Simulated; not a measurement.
## Tl2ReF6 (started from the K2PtCl6 type) (Fm-3m): how robust is the cRPA U?

Aim: hold the target of a cRPA run on Tl2ReF6 (started from the K2PtCl6 type) (Fm-3m) and move one thing at a time.

Program: an electronic-structure code. Level of theory: constrained RPA on LDA, plane waves, PAW. Results are calculated unless marked as measured.

The structure was built from a prototype and need not be the compound's stable phase.

## 1. The structure

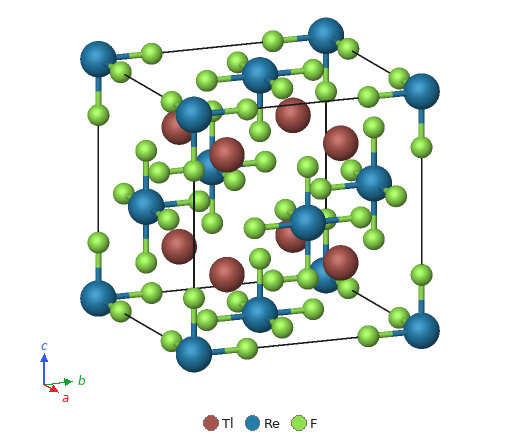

Start, viewed slightly off an axis; thallium brown, rhenium blue, fluorine green. This picture shows the conventional cell, with its axes. Some periodic images of atoms are drawn too.

The structure was relaxed with LDA. The structure type comes from a generator and need not be one that this composition takes. The structure was generated from a model, not taken from a measurement. The runs that relaxed it are not among those shown. The program's search for lower electronic states was switched off, so nothing shows that the state found is the lowest. Spin-orbit coupling is left out unless a step names it. The default PAW set here is soft_2. Its files were made with PBE.

## 2. Base: Re t2g, bands v2 to c1, 4×4×4 mesh, medium accuracy

Constrained RPA screens the interaction with every transition except those inside the target bands, which a later many-body model would treat itself.

The input, input.yaml:

```yaml
crystal:
  lattice:
    - [0.0, 4.14975652, 4.14975652]
    - [4.14975652, 0.0, 4.14975652]
    - [4.14975652, 4.14975652, 0.0]
  atoms:
    - { symbol: Tl, position: [0.25, 0.25, 0.25] }
    - { symbol: Tl, position: [0.75, 0.75, 0.75] }
    - { symbol: Re, position: [0.0, 0.0, 0.0] }
    - { symbol: F, position: [0.2335639563, 0.2335639563, 0.7664360437] }
    - { symbol: F, position: [0.7664360437, 0.7664360437, 0.2335639563] }
    - { symbol: F, position: [0.2335639563, 0.7664360437, 0.2335639563] }
    - { symbol: F, position: [0.7664360437, 0.2335639563, 0.7664360437] }
    - { symbol: F, position: [0.7664360437, 0.2335639563, 0.2335639563] }
    - { symbol: F, position: [0.2335639563, 0.7664360437, 0.7664360437] }
kpoints:
  mp_grid: { grid: [8, 8, 8] }
hamiltonian:
  xc: lda
scf:
  occupations: { method: gaussian, width: 0.08 }
  n_extra_bands: 19
  max_iter: 150
  lower_state_search: "off"
output:
  crpa:
    kmesh: [4, 4, 4]
    target_bands: [v2, c1]
    projections: [{ species: Re, l: d, shell: 5, orbitals: [dxz, dyz, dxy] }]
  local_orbitals:
    kmesh: [8, 8, 8]
    orbitals: [{ species: Re, l: d, shell: 5, orbitals: [dxz, dyz, dxy] }]
    window: { bands: [v2, c1] }
    seedname: lo
```

The run is started by

```console
> dft run input.yaml --threads 4 --pin off --max-ram 14745MiB --backend cpu --events-out ev --progress --plain --runs-dir out
```

Numbers of over 12 decimals in the logs are rounded to 6 here.

The log of the run:

```text
scf.n_extra_bands = 19 over 42 filled bands (N_el = 83.0): the run solves 61 bands
Engine: dft, aarch64-unknown-linux-gnu
Pseudopotentials: kind: paw
Pseudopotential: Tl, paw, valence charge 13, recommended cutoff 420 eV (normal), Tl.paw
Pseudopotential: Re, paw, valence charge 15, recommended cutoff 420 eV (normal), Re.paw
Pseudopotential: F, paw, valence charge 7, recommended cutoff 420 eV (normal), F.paw
Functional definition: SPW92
  exchange = slater_x
  correlation = pw_c
Crystal: 9 atoms, lattice volume = 142.922 Å³
Basis set: ecut = 420 eV, 2741 PW (Γ)
Bands: 61, of which v1, the nominal top of the filled ones, is band 42 counted from 1 (41 counted from 0)
Symmetry: 48 space group operations
Space group: Fm-3m (ITA 225), of the structure as read, at distance tolerance 5.2e-5 Å
k-points: 29 of 512
Non-local potential: Tl, projectors of the file, l = 0: 2, l = 1: 2, l = 2: 2, l = 3: 1
Non-local potential: Re, projectors of the file, l = 0: 3, l = 1: 2, l = 2: 2, l = 3: 1
Non-local potential: F, projectors of the file, l = 0: 2, l = 1: 2, l = 2: 1
PAW form: soft (Blöchl's): semilocal exchange-correlation on the pseudo side does not see the compensation charge
PAW frozen core: Tl, regenerated for the run's functional, and the local potential with it (the file was generated under x = pbe(κ = 0.804, μ = 0.219515), c = pbe(β = 0.066725))
PAW frozen core: Re, regenerated for the run's functional, and the local potential with it (the file was generated under x = pbe(κ = 0.804, μ = 0.219515), c = pbe(β = 0.066725))
PAW frozen core: F, regenerated for the run's functional, and the local potential with it (the file was generated under x = pbe(κ = 0.804, μ = 0.219515), c = pbe(β = 0.066725))
PAW one-centre angular grid: Tl, 590 points (default); XC on 64 Gauss nodes
PAW one-centre angular grid: Re, 590 points (default); XC on 64 Gauss nodes
PAW one-centre angular grid: F, 110 points (default); XC on 64 Gauss nodes
Initial density: superposition of atomic densities (neutral atoms: chi_scale 0, normalization atom), corrected by the library's trained network
Initial wavefunctions: pseudopotential atomic-orbital guess
Functional: x = slater, c = lda
SCF iter   1: F=—  HF=-37662.680644 eV  |F-HF|=—  |Δ(HF+E_count)|=         —  Δρ=2.09e-2  dr2=5.41e-1  ethr=1.77e-3  ⟨swp⟩=5.6  Hψ=6927  notcnv=0  defer=156
preconditioner: auto → LDOS  [metal: Δε(μ)=0.007 eV  Ē_g=17.256 eV  σ=0.080 eV  W_gap=0.05  n_scr=26 (ndim 8)  ℏωp=26.9 eV  f_vac=0.068  D(μ)=27.21/eV (n_scr^D=530)  β→1.0]
SCF iter   2: F=—  HF=-37662.607640 eV  |F-HF|=—  |Δ(HF+E_count)|=   7.30e-2  Δρ=1.14e-2  dr2=2.32e-1  ethr=6.52e-4  ⟨swp⟩=3.0  Hψ=3391  notcnv=0  defer=289
[...]
SCF iter   9: F=-37662.551184 eV  HF=-37662.551184 eV  |F-HF|=1.18e-8  |Δ(HF+E_count)|=   4.19e-7  Δρ=3.78e-6  dr2=2.05e-8  ethr=1.20e-10  ⟨swp⟩=10.0  Hψ=8220  notcnv=0
SCF 1 converged in 9 iterations: F = -37662.551184 eV  dr2 = 2.05e-8
[...]
NSCF: frozen V_eff on 32 k-points
NSCF: frozen V_eff on 8 k-points
[...]
cRPA screening: q 1/64
cRPA screening: q 2/64
cRPA screening: q 10/64 (q-point 3)
cRPA screening: q 14/64 (q-point 6)
cRPA screening: q 20/64 (q-point 7)
cRPA screening: q 44/64 (q-point 8)
cRPA screening: q 56/64 (q-point 11)
cRPA screening: q 59/64 (q-point 28)
SCF converged after 9 iterations
Free energy (F): -37662.551184 eV
Harris-Foulkes:  -37662.551184 eV  (|F-HF|=1.18e-8)
Internal energy: -37662.459452 eV  (E = F + TS)
E sigma→0 (E₀):  -37662.505318 eV
Entropy (-TS):   -0.091733 eV (-10.193 meV/atom)
Fermi energy:    7.880462 eV
--- Per-component energies (eV) ---
  E_band       = -546.105965
  E_kinetic    = 2429.655208
  E_local      = -7319.753973  (includes V_loc(G=0)·N_el)
  E_nonlocal   = 1155.163022
  E_hartree    = 2734.369573
  E_xc         = -1322.047950
  E_vxc        = -1190.008154  (∫ρ·V_xc dr)
  E_paw        = -29256.680929  (= ΣΔE_a)
  E_vpaw       = -1089.913745  (= ΣTr[D̂ρ^β])
  E_aug_tail   = 0.011982  (compensation charges beyond the density's cutoff)
  E_ewald      = -6083.891850
  E_core_change = 0.715465  (= ΣΔE_core)
  E_smearing   = -0.091733  (= −TS)
  E_closure    = -0.000000  (closes the sum)
  Σ components = -37662.551184   (vs F -37662.551184, Δ=0.00e0)
--- Band table (eV; the first three rows and the last of 29) ---
  k-point 0: bands = [... 38 lower, 2.7298, 3.1137, 7.7374, 7.7374, 7.7374, 11.6222, 11.6222, 11.6222, ... 15 higher]
  k-point 1: bands = [... 38 lower, 2.7125, 3.2552, 7.7468, 7.7610, 7.7610, 11.4068, 11.5897, 11.5897, ... 15 higher]
  k-point 2: bands = [... 38 lower, 3.1571, 3.6339, 7.7715, 7.8180, 7.8180, 10.9549, 11.5076, 11.5076, ... 15 higher]
  k-point 28: bands = [... 38 lower, 4.3781, 4.3781, 7.9108, 7.9108, 7.9904, 9.4493, 9.6688, 11.4735, ... 15 higher]
--- cRPA (band scheme, projected local orbitals): target bands 41..43 (1-based), 3 Wannier function(s), 4×4×4 mesh, 86 bands' worth read of 91 solved, ecut_chi 136.0 eV, v(q+G=0) probe_charge, pair densities all_electron ---
  bands read: the sum over 86 bands ends inside a degenerate multiplet in 17 slots, whose members it reads at an even weight; the widest, k=0: bands 86 to 88 (counted from 1) at 1/3 each
  χ-basis size per q: N_G = 502..531
  window electrons = 3.0000, filled by tetrahedron_uncorrected; constrained ε̄⁻¹(q = 0, 0) head = 0.310319; min gauge Gram eig = 0.7057
  Kanamori averages over each shell's own Wannier functions (sites counted from 0, functions from 1):
    Site 2, 5D, 3 of 5 d orbitals (Wannier functions 1, 2, 3; wannier90's mr 2, 3, 5):
      screened: U = 4.2821 eV, U' = 3.5764 eV, J = 0.3140 eV
      screened, to within: U = 1.5e-2 eV, U' = 1.5e-2 eV, J = 7.5e-4 eV
      bare: V = 12.1276 eV, V' = 11.1058 eV, J = 0.4402 eV
  Hermiticity witness max|P − P†| over intra, direct and exchange elements: 5.33e-15 eV (screened), 1.11e-24 eV (bare)
  Reality witness max|Im| over intra, direct and exchange elements: 4.93e-21 eV (screened), 8.11e-21 eV (bare)
```

Run time: 1.7 min. Hardware: 4 threads of Arm Neoverse V1, shared host; peak memory 1.1 GiB; 6.7 min of CPU time.

Numbers from this step:

* U: 4.282 eV
* U prime (inter-orbital): 3.576 eV
* J: 0.3140 eV
* bare V: 12.13 eV
* bare J: 0.4402 eV
* stated bound on U: 0.01409 eV
* U over bare V: 0.3531
* electrons in the window: 3.000
* head of the constrained inverse dielectric matrix: 0.3103
* least eigenvalue of the projection's overlap: 0.7057
* target functions: 3
* bands in the sums: 86
* r.m.s. miss of the model bands: 3.20e-5 eV
* width of the target bands: 0.2531 eV
* weight of the projected orbitals in the window: 0.7465

On the Re t2g shell, screening brings the on-site interaction from 12.1 eV down to U = 4.28 eV.

## 3. Changed: 2×2×2 mesh

input.yaml, as its differences from that of step 2:

```diff
@@ -26,9 +26,4 @@
   crpa:
-    kmesh: [4, 4, 4]
+    kmesh: [2, 2, 2]
     target_bands: [v2, c1]
     projections: [{ species: Re, l: d, shell: 5, orbitals: [dxz, dyz, dxy] }]
-  local_orbitals:
-    kmesh: [8, 8, 8]
-    orbitals: [{ species: Re, l: d, shell: 5, orbitals: [dxz, dyz, dxy] }]
-    window: { bands: [v2, c1] }
-    seedname: lo
```

The log of the run:

```text
[...]
Crystal: 9 atoms, lattice volume = 142.922 Å³
Basis set: ecut = 420 eV, 2741 PW (Γ)
Bands: 61, of which v1, the nominal top of the filled ones, is band 42 counted from 1 (41 counted from 0)
Symmetry: 48 space group operations
[...]
k-points: 29 of 512
[...]
SCF iter   1: F=—  HF=-37662.680644 eV  |F-HF|=—  |Δ(HF+E_count)|=         —  Δρ=2.09e-2  dr2=5.41e-1  ethr=1.77e-3  ⟨swp⟩=5.6  Hψ=6927  notcnv=0  defer=156
[...]
SCF iter   9: F=-37662.551184 eV  HF=-37662.551184 eV  |F-HF|=1.18e-8  |Δ(HF+E_count)|=   4.19e-7  Δρ=3.78e-6  dr2=2.05e-8  ethr=1.20e-10  ⟨swp⟩=10.0  Hψ=8220  notcnv=0
SCF 1 converged in 9 iterations: F = -37662.551184 eV  dr2 = 2.05e-8
[...]
NSCF: frozen V_eff on 3 k-points
[...]
cRPA screening: q 1/8
cRPA screening: q 2/8
cRPA screening: q 6/8 (q-point 4)
SCF converged after 9 iterations
Free energy (F): -37662.551184 eV
[...]
Internal energy: -37662.459452 eV  (E = F + TS)
E sigma→0 (E₀):  -37662.505318 eV
Entropy (-TS):   -0.091733 eV (-10.193 meV/atom)
Fermi energy:    7.880462 eV
[...]
--- Band table (eV; the first three rows and the last of 29) ---
  k-point 0: bands = [... 38 lower, 2.7298, 3.1137, 7.7374, 7.7374, 7.7374, 11.6222, 11.6222, 11.6222, ... 15 higher]
  k-point 1: bands = [... 38 lower, 2.7125, 3.2552, 7.7468, 7.7610, 7.7610, 11.4068, 11.5897, 11.5897, ... 15 higher]
  k-point 2: bands = [... 38 lower, 3.1571, 3.6339, 7.7715, 7.8180, 7.8180, 10.9549, 11.5076, 11.5076, ... 15 higher]
  k-point 28: bands = [... 38 lower, 4.3781, 4.3781, 7.9108, 7.9108, 7.9904, 9.4493, 9.6688, 11.4735, ... 15 higher]
[...]
χ-basis size per q: N_G = 502..531
[...]
Site 2, 5D, 3 of 5 d orbitals (Wannier functions 1, 2, 3; wannier90's mr 2, 3, 5):
      screened: U = 4.2465 eV, U' = 3.5414 eV, J = 0.3129 eV
      screened, to within: U = 1.4e-2 eV, U' = 1.4e-2 eV, J = 7.3e-4 eV
      bare: V = 12.2086 eV, V' = 11.1876 eV, J = 0.4389 eV
[...]
```

Elapsed: 17 s, on 4 threads; peak memory 0.87 GiB; 62 s of CPU time.

Numbers from this step:

```yaml
u: 4.246 eV
u_prime_inter_orbital: 3.541 eV
j: 0.3129 eV
bare_v: 12.21 eV
bare_j: 0.4389 eV
stated_bound_on_u: 0.01355 eV
u_over_bare_v: 0.3478
electrons_in_the_window: 3.000
head_of_the_constrained_inverse_dielectric_matrix: 0.2951
least_eigenvalue_of_the_projection_s_overlap: 0.7057
target_functions: 3
bands_in_the_sums: 86
width_of_the_target_bands: 0.2531 eV
weight_of_the_projected_orbitals_in_the_window: 0.7465
```

On the Re t2g shell, screening brings the on-site interaction from 12.2 eV down to U = 4.25 eV.

## 4. Changed: sums over states

input.yaml, as its differences from that of step 3:

```diff
@@ -26,4 +26,7 @@
   crpa:
-    kmesh: [2, 2, 2]
+    kmesh: [4, 4, 4]
     target_bands: [v2, c1]
     projections: [{ species: Re, l: d, shell: 5, orbitals: [dxz, dyz, dxy] }]
+    accuracy: sum_over_states
+    n_empty_bands: 84
+    ecut_chi: 136
```

The log of the run:

```text
[...]
Crystal: 9 atoms, lattice volume = 142.922 Å³
Basis set: ecut = 420 eV, 2741 PW (Γ)
Bands: 61, of which v1, the nominal top of the filled ones, is band 42 counted from 1 (41 counted from 0)
Symmetry: 48 space group operations
[...]
k-points: 29 of 512
[...]
χ-basis size per q: N_G = 502..531
[...]
U and J over all bands: no bound (output.crpa.accuracy: sum_over_states); those below are of the sums over the bands read on the sphere of ecut_chi, with what the atoms add
[...]
Site 2, 5D, 3 of 5 d orbitals (Wannier functions 1, 2, 3; wannier90's mr 2, 3, 5):
      screened: U = 4.3727 eV, U' = 3.6037 eV, J = 0.3352 eV
      bare: V = 12.1276 eV, V' = 11.1058 eV, J = 0.4402 eV
[...]
[key lines of the parts left out:]
SCF converged after 9 iterations
Free energy (F): -37662.551184 eV
Fermi energy:    7.880462 eV
```

Run time: 32 s. Hardware: 4 threads; peak memory 0.99 GiB.

This variant gives U = 4.37 eV against 4.28 eV. It is a finite sum over empty states with no bound on its error and stays out of the table below.

## 5. Changed: accuracy high

input.yaml, as its differences from that of step 4:

```diff
@@ -29,4 +29,2 @@
     projections: [{ species: Re, l: d, shell: 5, orbitals: [dxz, dyz, dxy] }]
-    accuracy: sum_over_states
-    n_empty_bands: 84
-    ecut_chi: 136
+    accuracy: high
```

The log of the run:

```text
[...]
Crystal: 9 atoms, lattice volume = 142.922 Å³
Basis set: ecut = 420 eV, 2741 PW (Γ)
Bands: 61, of which v1, the nominal top of the filled ones, is band 42 counted from 1 (41 counted from 0)
Symmetry: 48 space group operations
[...]
k-points: 29 of 512
[...]
k-point 28: bands = [... 38 lower, 4.3781, 4.3781, 7.9108, 7.9108, 7.9904, 9.4493, 9.6688, 11.4735, ... 15 higher]
[...]
χ-basis size per q: N_G = 502..531
[...]
Site 2, 5D, 3 of 5 d orbitals (Wannier functions 1, 2, 3; wannier90's mr 2, 3, 5):
      screened: U = 4.2825 eV, U' = 3.5767 eV, J = 0.3141 eV
      screened, to within: U = 5.7e-4 eV, U' = 5.7e-4 eV, J = 4.1e-5 eV
      bare: V = 12.1276 eV, V' = 11.1058 eV, J = 0.4402 eV
[...]
[key lines of the parts left out:]
SCF converged after 9 iterations
Free energy (F): -37662.551184 eV
Fermi energy:    7.880462 eV
```

Run time: 2.9 min. Hardware: 4 threads; peak memory 1.3 GiB.

This step gave:

```yaml
u: 4.282 eV
u_prime_inter_orbital: 3.577 eV
j: 0.3141 eV
bare_v: 12.13 eV
bare_j: 0.4402 eV
stated_bound_on_u: 5.69e-4 eV
u_over_bare_v: 0.3531
electrons_in_the_window: 3.000
head_of_the_constrained_inverse_dielectric_matrix: 0.3103
least_eigenvalue_of_the_projection_s_overlap: 0.7057
target_functions: 3
bands_in_the_sums: 86
width_of_the_target_bands: 0.2531 eV
weight_of_the_projected_orbitals_in_the_window: 0.7465
```

On the Re t2g shell, screening brings the on-site interaction from 12.1 eV down to U = 4.28 eV.

[end of part 1 of 2]

[Paths, hosts, dates, memory and timing lines, banners, echoed tables and standing remarks are left out of the program output.]

[Logs are printed without paths, hosts, clocks, repeated set-up lines and the standing remarks that a program may print on its own settings, such as how far it seeks lower states.]

[Runs of the session that timed out or met a known fault of the program may be left out.]

[Hosts, paths, dates, database ids (printed as entryN), source tags and the programs' standing remarks are cut or masked in the printed files.]
